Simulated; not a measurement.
# BSe2: one candidate structure

Where does BSe2 go from the start given, Cu2Sb type (P4/nmm, No. 129)?

Method: DFT PBE, scalar-relativistic, plane waves, PAW.

### 1 The starting structure

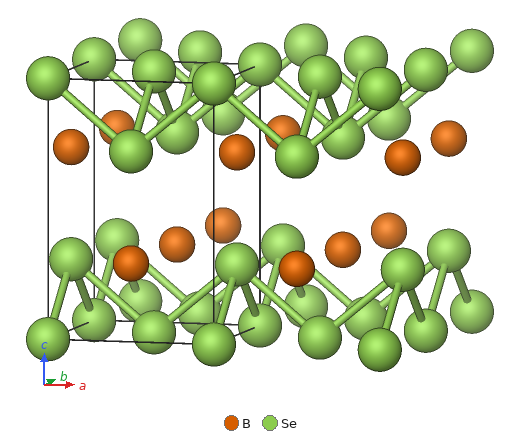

Start, viewed slightly off an axis; boron orange, selenium green. 2×2×1 cells are drawn. Atoms on the faces are drawn again on the opposite ones.

Coordinates:

```xyz
6
Lattice="4.1449 0.0000 0.0000 0.0000 4.1449 0.0000 0.0000 0.0000 6.3242" Properties=species:S:1:pos:R:3 pbc="T T T"
B     0.0000    2.0724    4.4270
B     2.0724    0.0000    1.8973
Se    0.0000    0.0000    0.0000
Se    2.0724    2.0724    0.0000
Se    0.0000    2.0724    1.7075
Se    2.0724    0.0000    4.6167
```

This is candidate A: Cu2Sb type (P4/nmm, No. 129).

### 2 Quick check of gap, pressure and forces (candidate A)

Input file input.yaml:

```yaml
crystal:
  lattice:
    - [4.144868983, 0.0, 0.0]
    - [0.0, 4.144868983, 0.0]
    - [0.0, 0.0, 6.3242477394]
  atoms:
    - { symbol: B, position: [0.0, 0.5, 0.7] }
    - { symbol: B, position: [0.5, 0.0, 0.3] }
    - { symbol: Se, position: [0.0, 0.0, 0.0] }
    - { symbol: Se, position: [0.5, 0.5, 0.0] }
    - { symbol: Se, position: [0.0, 0.5, 0.27] }
    - { symbol: Se, position: [0.5, 0.0, 0.73] }
basis:
  ecutwfc: 420
kpoints:
  mp_grid: { grid: [4, 4, 4] }
hamiltonian:
  xc: pbe
scf:
  occupations: { method: gaussian, width: 0.1 }
  lower_state_search: "off"
output:
  forces: true
  stress: true
  eigenvalues: true
```

Command:

```sh
$ dft run input.yaml --threads 1 --pin off --max-ram 2560MiB --backend cpu --events-out ev --progress --plain --runs-dir out
```

Standard output, cut to the lines that bear on the results:

```text
Warning: RAYON_NUM_THREADS=1 ignored (pool sized by the plan → 1); use --threads N
[...]
Pseudopotentials: kind: paw
Pseudopotential: B, paw, valence charge 3, recommended cutoff 420 eV (normal), B.paw
Pseudopotential: Se, paw, valence charge 16, recommended cutoff 420 eV (normal), Se.paw
Functional definition: PBE
[...]
Crystal: 6 atoms, lattice volume = 108.650 Å³
Basis set: ecut = 420 eV, 2165 PW (Γ), exchange–correlation on 60×60×90 points (8 copies of the dense FFT grid, shifted against one another)
Bands: 42, of which v1, the nominal top of the filled ones, is band 35 counted from 1 (34 counted from 0)
Symmetry: 16 space group operations
Space group: P4/nmm (ITA 129), of the structure as read, at distance tolerance 4.8e-5 Å
[...]
SCF converged after 8 iterations
Free energy (F): -22177.519456 eV
[...]
E sigma→0 (E₀):  -22177.493763 eV
Entropy (-TS):   -0.051385 eV (-8.564 meV/atom)
Fermi energy:    9.392851 eV
[...]
--- Forces (eV/Å), atoms counted from 1 ---
  atom   1  B      0.00000000     0.00000000     0.08390920
  atom   2  B      0.00000000     0.00000000    -0.08390920
  atom   3  Se     0.00000000     0.00000000     0.00000000
  atom   4  Se     0.00000000     0.00000000     0.00000000
  atom   5  Se     0.00000000     0.00000000     2.90598479
  atom   6  Se     0.00000000     0.00000000    -2.90598479
[...]
--- Stress (GPa, compression-positive) ---
        5.889840       0.000000       0.000000
        0.000000       5.889840       0.000000
        0.000000       0.000000      -0.410680
  P = ⅓ Tr σ = 3.7897 GPa (37.897 kbar)
--- Band table (eV; the first three rows and the last of 18) ---
[...]
```

Run time: 4.5 s. Hardware: 1 thread of Intel Xeon Platinum 8488C (Sapphire Rapids), shared host; peak memory 0.4 GiB.

From the probe: pressure 3.8 GPa, largest force 2.91 eV/Å, gap on this mesh none (metal). Stress or forces are large, so a loose relaxation on a coarse mesh comes first.

(Continued in part 2 of 4.)
